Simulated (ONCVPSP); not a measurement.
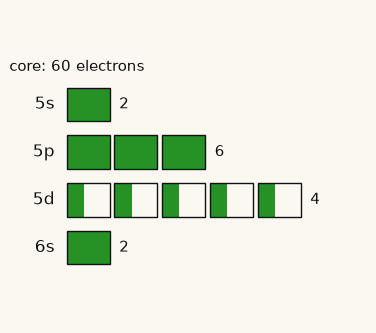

Fig. 1: The valence shells of the reference configuration: a box for each of the 2l + 1 orbitals, shaded by the share of the shell that is filled, with the electron count at the right.

## Pseudopotential generation, with input and output: W

Tungsten (W, Z = 74), core [Kr] 4d10 4f14, reference valence 5s2 5p6 5d4 6s2, valence charge 14. Level asked for: ONCV potential, PBE, scalar-relativistic, made with ONCVPSP 4.0.1.

**Input file**
```
# ATOM AND REFERENCE CONFIGURATION
# atsym  z   nc   nv     iexc    psfile
  W 74.00   10    4        4      upf
#
#   n    l    f
    1    0    2.00
    2    0    2.00
    2    1    6.00
    3    0    2.00
    3    1    6.00
    3    2   10.00
    4    0    2.00
    4    1    6.00
    4    2   10.00
    4    3   14.00
    5    0    2.00
    5    1    6.00
    5    2    4.00
    6    0    2.00
#
# PSEUDOPOTENTIAL AND OPTIMIZATION
# lmax
    2
#
#   l,   rc,      ep,       ncon, nbas, qcut
    0    1.50    0.00    4    7   10.10
    1    2.00    0.00    4    9    5.40
    2    2.65    0.00    4    9    5.30
#
# LOCAL POTENTIAL
# lloc, lpopt,  rc(5),   dvloc0
    4    5    1.45    2.00
#
# VANDERBILT-KLEINMAN-BYLANDER PROJECTORs
# l, nproj, debl
    0    2    3.60
    1    1    2.60
    2    2    3.10
#
# MODEL CORE CHARGE
# icmod, fcfact, rcfact
    3    4.75    1.40
#
# LOG DERIVATIVE ANALYSIS
# epsh1, epsh2, depsh
   -4.00    5.00    0.02
#
# OUTPUT GRID
# rlmax, drl
    6.00    0.01
#
# TEST CONFIGURATIONS
# ncnf
    4
# nvcnf
#   n    l    f
    4
    5    0    2.00
    5    1    6.00
    5    2    4.00
    6    0    1.00
#
    4
    5    0    2.00
    5    1    6.00
    5    2    4.00
    6    0    0.00
#
    4
    5    0    2.00
    5    1    6.00
    5    2    3.00
    6    0    0.00
#
    4
    5    0    2.00
    5    1    6.00
    5    2    4.50
    6    0    1.50
#
```

Launched with:
```bash
oncvpsp.x < W.dat > W.out
```

**Output (extracts)**
```
ONCVPSP  (Optimized Norm-Conservinng Vanderbilt PSeudopotential)
scalar-relativistic version 4.0.1

#   n    l    f        energy (Ha)
    1    0    2.00    -2.5540165E+03
    2    0    2.00    -4.4081250E+02
    2    1    6.00    -3.8546869E+02
    3    0    2.00    -1.0152223E+02
    3    1    6.00    -8.5135760E+01
    3    2   10.00    -6.6302367E+01
    4    0    2.00    -2.0944040E+01
    4    1    6.00    -1.5570103E+01
    4    2   10.00    -8.7621447E+00
    4    3   14.00    -1.2203271E+00
    5    0    2.00    -2.9058909E+00
    5    1    6.00    -1.5876493E+00
    5    2    4.00    -1.6464925E-01
    6    0    2.00    -2.0995059E-01

Reference configufation results
  iterations    36
  all-electron total energy (Ha)   -1.61425134D+04

Begin loop to  construct optimized pseudo wave functions
and semi-local pseudopoentials for all angular momenta

Calculating optimized projector #   1

 for l=   0

    Fraction of norm inside rc  0.887094
    Optimizing pswf for qcut=  10.10 a_B^-1,  ecut=  51.03 Ha
    Residual kinetic energy error=  1.86D-07 Ha
 ERROR pspot:  first pseudo wave function has node,          program will stop
 ERROR pspot: try changing psp parameters for this l
```

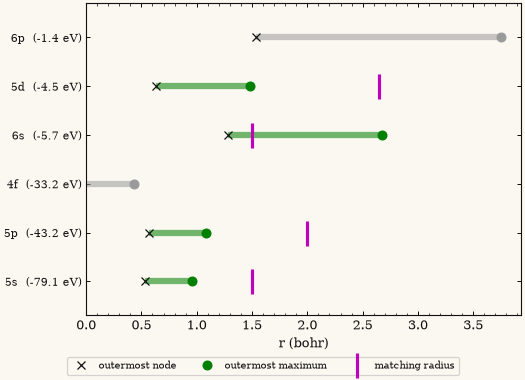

Fig. 2: Outer shells of the all-electron reference atom: each bar runs from the outermost node (or the nucleus) to the outermost maximum of u(r); the tick is the radius chosen for the pseudo-wave. Shells without a tick have no pseudo-wave of their own. Levels, nodes and maxima are from ld1.x, scalar-relativistic.

- Radii against the shells: 5s: 1.50 bohr, outside the maximum; 5p: 2.00 bohr, outside the maximum; 6s: 1.50 bohr, between node and maximum; 5d: 2.65 bohr, outside the maximum.

**Outcome**

```tsv
quantity	value
outcome	ended with an error
hardware	1 CPU thread, shared host
```

**What went wrong**

The generator stopped with the message “ERROR pspot: first pseudo wave function has node, program will stop”. In words: the optimised pseudo-wave of the first projector has a node, so the radial equation cannot be inverted for a potential. It was at work on the s channel when it stopped.

The ONCVPSP run behind this lasted 0.26 s of wall time on one thread (processor not recorded).
